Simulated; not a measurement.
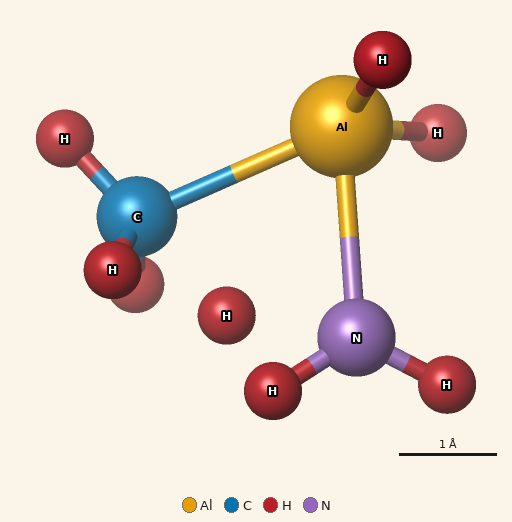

Fig. 1: The input geometry (ball-and-stick view, seen at a tilt). Sticks mark near contacts.

## Run report: CH8AlN, geometry relaxation (part 1 of 2)

The run: geometry relaxation of CH8AlN. Method and program: RKS PBE-D4/6-31G*.

The input holds or restrains some coordinates. It belongs to a series of runs on one base structure; here: pulled along the bonds that form and break, towards end B.

**Output**
```
The last accepted step is kept in [file] (removed where the run ends without a failure and the disk answers)
Engine: dft, aarch64-unknown-linux-gnu
Functional definition: PBE
  parameter kappa = 0.804
  parameter beta = 0.06672455060314922
  exchange = pbe_x(kappa = kappa, mu = beta*pi^2/3)
  correlation = pbe_c(beta = beta)
919 factors; their error is unknown
mean field evaluation 1: about -9230.0159 eV, gradient 7.3e1 eV
mean field evaluation 2: about -9175.6025 eV, gradient 1.4e2 eV
mean field evaluation 4: about -9241.1420 eV, gradient 1.5e1 eV
mean field evaluation 8: about -9241.7261 eV, gradient 1.7e-1 eV
mean field evaluation 16: about -9241.6926 eV, gradient 1.0e-4 eV
mean field -9241.69256781 eV, -339.6259376230 hartree, gradient 2.0e-5 eV, S^2 0.000000; 0 other end points of the search recorded, 0 dependent functions left out
the calculation of the forces begins
reference -9241.69261008 eV, -339.6259391760 hartree; 17, 17 occupied and 48, 48 virtual orbitals, 919 factors
relax step   1: F+E_penalty+E_count = -9241.85787462 eV  Δ(F+E_penalty+E_count) = +0.000e0 eV  max|allowed force component| = 3.246e0 eV/Å  E_restraint = 25.06303637 eV  max|allowed force component, restraints' pulls added| = 2.520e1 eV/Å  Δτ_max = 0.0000 Å  (27 SCF iters, accepted)
  distance Al 0 - N 7 = 2.2200 Å
  distance H 10 - C 1 = 1.4191 Å
  distance Al 0 - C 1 = 2.3200 Å
  distance H 10 - N 7 = 1.3866 Å
these checks for a lower state are left out or cut short: starts, cluster_reference, orbital_swaps, neighbouring_geometries, increment
919 factors; their error is unknown
mean field -9241.65546297 eV, -339.6245740449 hartree, gradient 1.7e-5 eV, S^2 0.000000; 0 other end points of the search recorded, 0 dependent functions left out
[... from here on the field's lines of each further geometry are left out, up to the last ...]
relax step   2: F+E_penalty+E_count = -9241.81873266 eV  Δ(F+E_penalty+E_count) = +3.914e-2 eV  max|allowed force component| = 3.361e0 eV/Å  E_restraint = 11.04656551 eV  max|allowed force component, restraints' pulls added| = 1.628e1 eV/Å  Δτ_max = 0.1949 Å  (33 SCF iters, accepted)
relax step   3: F+E_penalty+E_count = -9242.09011000 eV  Δ(F+E_penalty+E_count) = -2.714e-1 eV  max|allowed force component| = 3.856e0 eV/Å  E_restraint = 2.73167264 eV  max|allowed force component, restraints' pulls added| = 7.947e0 eV/Å  Δτ_max = 0.1950 Å  (32 SCF iters, accepted)
relax step   4: F+E_penalty+E_count = -9243.81144356 eV  Δ(F+E_penalty+E_count) = -1.721e0 eV  max|allowed force component| = 3.952e0 eV/Å  E_restraint = 0.24185880 eV  max|allowed force component, restraints' pulls added| = 2.885e0 eV/Å  Δτ_max = 0.1946 Å  (34 SCF iters, accepted)
relax step   5: F+E_penalty+E_count = -9245.46471658 eV  Δ(F+E_penalty+E_count) = -1.653e0 eV  max|allowed force component| = 1.841e0 eV/Å  E_restraint = 0.03895324 eV  max|allowed force component, restraints' pulls added| = 1.811e0 eV/Å  Δτ_max = 0.1950 Å  (28 SCF iters, accepted)
relax step   6: F+E_penalty+E_count = -9246.18657484 eV  Δ(F+E_penalty+E_count) = -7.219e-1 eV  max|allowed force component| = 1.384e0 eV/Å  E_restraint = 0.04504912 eV  max|allowed force component, restraints' pulls added| = 1.799e0 eV/Å  Δτ_max = 0.1946 Å  (27 SCF iters, accepted)
relax step   7: F+E_penalty+E_count = -9246.39159980 eV  Δ(F+E_penalty+E_count) = -2.050e-1 eV  max|allowed force component| = 1.082e0 eV/Å  E_restraint = 0.02172345 eV  max|allowed force component, restraints' pulls added| = 9.672e-1 eV/Å  Δτ_max = 0.1948 Å  (28 SCF iters, accepted)
relax step   8: F+E_penalty+E_count = -9246.50286932 eV  Δ(F+E_penalty+E_count) = -1.113e-1 eV  max|allowed force component| = 1.243e0 eV/Å  E_restraint = 0.02538326 eV  max|allowed force component, restraints' pulls added| = 1.243e0 eV/Å  Δτ_max = 0.1949 Å  (28 SCF iters, accepted)
relax step   9: F+E_penalty+E_count = -9246.60373506 eV  Δ(F+E_penalty+E_count) = -1.009e-1 eV  max|allowed force component| = 1.229e0 eV/Å  E_restraint = 0.02880599 eV  max|allowed force component, restraints' pulls added| = 5.867e-1 eV/Å  Δτ_max = 0.1999 Å  (25 SCF iters, accepted)
relax step  10: F+E_penalty+E_count = -9246.67506628 eV  Δ(F+E_penalty+E_count) = -7.133e-2 eV  max|allowed force component| = 1.414e0 eV/Å  E_restraint = 0.03357360 eV  max|allowed force component, restraints' pulls added| = 2.041e-1 eV/Å  Δτ_max = 0.2000 Å  (25 SCF iters, accepted)
relax step  11: F+E_penalty+E_count = -9246.71781879 eV  Δ(F+E_penalty+E_count) = -4.275e-2 eV  max|allowed force component| = 1.322e0 eV/Å  E_restraint = 0.04032847 eV  max|allowed force component, restraints' pulls added| = 1.170e-1 eV/Å  Δτ_max = 0.2000 Å  (24 SCF iters, accepted)
relax step  12: F+E_penalty+E_count = -9246.69534003 eV  Δ(F+E_penalty+E_count) = +2.248e-2 eV  max|allowed force component| = 1.305e0 eV/Å  E_restraint = 0.04198120 eV  max|allowed force component, restraints' pulls added| = 1.064e0 eV/Å  Δτ_max = 0.1958 Å  (27 SCF iters, rejected (line search))
relax step  13: F+E_penalty+E_count = -9246.72432592 eV  Δ(F+E_penalty+E_count) = -6.507e-3 eV  max|allowed force component| = 1.295e0 eV/Å  E_restraint = 0.03700616 eV  max|allowed force component, restraints' pulls added| = 3.696e-1 eV/Å  Δτ_max = 0.0944 Å  (27 SCF iters, accepted)
the calculation of the forces begins
reference -9246.58278922 eV, -339.8056499447 hartree; 17, 17 occupied and 48, 48 virtual orbitals, 919 factors
relax step  14: F+E_penalty+E_count = -9246.72880669 eV  Δ(F+E_penalty+E_count) = -4.481e-3 eV  max|allowed force component| = 1.353e0 eV/Å  E_restraint = 0.03460080 eV  max|allowed force component, restraints' pulls added| = 6.276e-2 eV/Å  Δτ_max = 0.0841 Å  (27 SCF iters, accepted)
  distance Al 0 - N 7 = 1.8733 Å
  distance H 10 - C 1 = 1.1105 Å
  distance Al 0 - C 1 = 3.1683 Å
  distance H 10 - N 7 = 2.2712 Å
919 factors; their error is unknown
mean field evaluation 128: about -9246.5827 eV, gradient 2.1e-3 eV
```

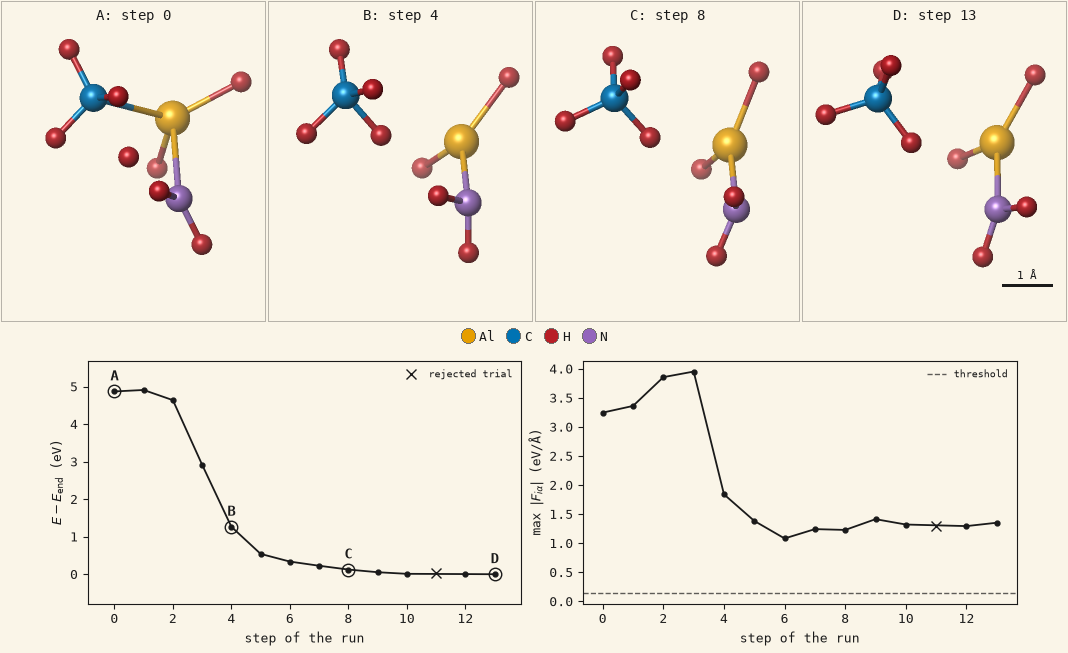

Fig. 2: Frames of the restrained relaxation (ball-and-stick view, seen at a tilt) above the curves, on which the letters mark them (the first geometry is step 0 here and step 1 in the log).

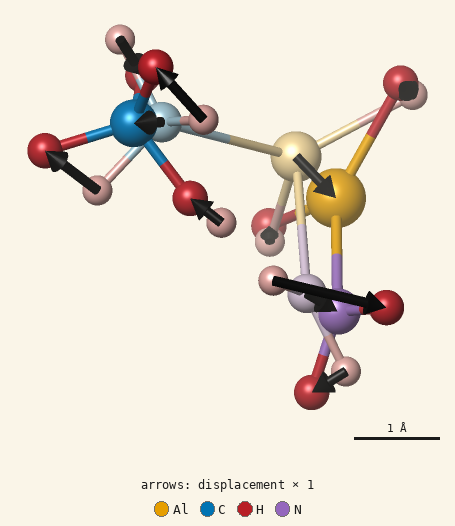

Fig. 3: Start (faint) and end (solid) with the displacements as black arrows, at true length (ball-and-stick view, seen at a tilt). The two geometries are laid on each other by the best rigid fit. The energy falls by 4.871 eV in 13 geometry steps. The largest force component goes from 3.2 to 1.4 eV/Å. The line search rejected the trial step at point 11 (counted from 0) and went back. The atom that moves furthest after the best rigid fit is H10 (1.41 Å). By element the largest moves are H 1.41 Å, Al 0.68 Å, N 0.45 Å, C 0.44 Å. Distances before and after: Al1–C2 2.320 → 3.168 Å, Al1–N8 2.220 → 1.873 Å, C2–H11 1.419 → 1.111 Å, N8–H10 1.060 → 1.020 Å. Among the angles that change: H7–Al1–N8 92.7° → 116.6°, H6–Al1–N8 105.6° → 117.5°, H9–N8–H10 120.0° → 110.7°. (Atoms are counted from 1 in the order of the input.)

```
mean field -9246.58274691 eV, -339.8056483901 hartree, gradient 1.2e-5 eV, S^2 0.000000; 1 other end points of the search recorded, 0 dependent functions left out
the calculation of the forces begins
reference -9246.58278922 eV, -339.8056499447 hartree; 17, 17 occupied and 48, 48 virtual orbitals, 919 factors
Total energy: -9246.72884900 eV, -339.8110175427 hartree
Atom 0 at     0.011905    -0.547735    -0.372330 Å, force    -0.213591    -1.352698     0.518618 eV/Å
Atom 1 at    -0.106235    -0.063575     2.756574 Å, force     0.001183    -0.009127     0.000244 eV/Å
Atom 2 at    -0.935403     0.025640     3.475070 Å, force    -0.003219    -0.002068     0.003871 eV/Å
Atom 3 at     0.851966    -0.127181     3.295198 Å, force    -0.010695     0.002918    -0.004502 eV/Å
Atom 4 at    -0.094178     0.845367     2.127161 Å, force    -0.001605     0.001999    -0.014843 eV/Å
Atom 5 at     1.506086     0.008108    -0.404230 Å, force     0.043813     0.014198    -0.005170 eV/Å
Atom 6 at    -1.292333     0.245310    -0.838237 Å, force    -0.025407     0.024764    -0.006890 eV/Å
Atom 7 at    -0.250442    -2.284053     0.280174 Å, force     0.202024     1.129405    -0.758176 eV/Å
Atom 8 at    -1.130711    -2.790411     0.183404 Å, force     0.009888     0.000267     0.007745 eV/Å
Atom 9 at     0.515501    -2.926398     0.484203 Å, force    -0.012376    -0.000149    -0.011008 eV/Å
Atom 10 at    -0.245758    -0.973171     2.134914 Å, force     0.009987     0.190490     0.270110 eV/Å
Dipole moment:    -0.025465    -0.259744     0.052274 e Å
```

**Trajectory as extended XYZ (Å, eV, eV/Å), 14 frames, from step=1 to step=14**
```
11
Properties=species:S:1:pos:R:3:forces:R:3 step=1 energy=-9241.85787
Al    0.0000    0.0000    0.0000   -0.0831  -2.8408   2.2751
C     0.0000    0.0000    2.3200   -0.4838  -0.0430  -1.2279
H    -0.9996   -0.3092    2.6905    0.0085   0.6353   0.4900
H     0.7676   -0.7111    2.6905    0.5570   0.4847   0.8113
H     0.2320    1.0203    2.6905    0.1342  -0.4374   0.0298
H     1.3510    0.0000   -0.7800    0.6544   0.5127  -0.1477
H    -1.3510    0.0000   -0.7800   -0.6365   0.5722  -0.1461
N    -0.2843   -2.0875    0.7000    1.2318   1.6643  -0.0286
H    -0.6995   -2.8131    0.0484   -0.1469   0.5167   2.0735
H    -0.0048   -2.3586    1.6859    0.8554  -3.2464  -1.5935
H    -0.1810   -1.3289    1.8561   -2.0911   2.1818  -2.5360
11
Properties=species:S:1:pos:R:3:forces:R:3 step=2 energy=-9241.81873
Al   -0.0081   -0.1063   -0.1412   -0.0569  -3.3614   2.8535
C    -0.0063   -0.0210    2.4645   -0.3294  -0.8552  -1.9463
H    -1.0171   -0.3078    2.7117   -0.7694   0.4339   1.6509
H     0.7858   -0.7174    2.7150    1.0543   0.1137   1.9513
H     0.2357    1.0231    2.7024    0.1412  -0.1485  -0.4512
H     1.3680    0.0054   -0.7899    1.0490   0.6474  -0.3755
H    -1.3703    0.0062   -0.7912   -1.1926   0.7700  -0.5156
N    -0.2549   -2.0909    0.5867    1.4530   1.6866   1.7970
H    -0.7131   -2.8237    0.0488   -0.4380  -0.4454   0.6500
H    -0.0024   -2.3760    1.6338   -0.0342  -1.0646  -2.9859
H    -0.1869   -1.1797    1.9815   -0.8770   2.2236  -2.6282
11
Properties=species:S:1:pos:R:3:forces:R:3 step=3 energy=-9242.09011
Al   -0.0146   -0.2434   -0.2564   -0.1565  -3.4843   2.1908
C    -0.0110   -0.0356    2.6058    0.0806  -0.3969  -0.8151
H    -1.0373   -0.3006    2.7604   -1.1369   0.3775   2.4928
H     0.8092   -0.7173    2.7683    1.1634   0.0535   2.7371
H     0.2384    1.0279    2.6856    0.0201  -0.1899  -1.0708
H     1.3892    0.0201   -0.7976    0.9587   0.7303  -0.2310
H    -1.3965    0.0247   -0.8024   -1.1686   0.9214  -0.5917
N    -0.2131   -2.1139    0.4582    1.7214   1.7682   3.2217
H    -0.7282   -2.8498    0.0380   -0.8837  -1.0410  -0.3929
H    -0.0149   -2.3726    1.5586   -0.3499  -0.0656  -3.6846
H    -0.1908   -1.0276    2.1034   -0.2486   1.3268  -3.8562
```

Cost: the PBE-D4/6-31G* relaxation behind this (11 atoms in its input) took 28 s on one thread of Arm Neoverse V2, with a peak memory of 0.12 GiB. Launch command: `dft run input.yaml --threads 1 --pin off --max-ram 2048MiB --backend cpu --events-out ev --progress --plain --runs-dir out`. The host was shared with other jobs. The program was a development build.
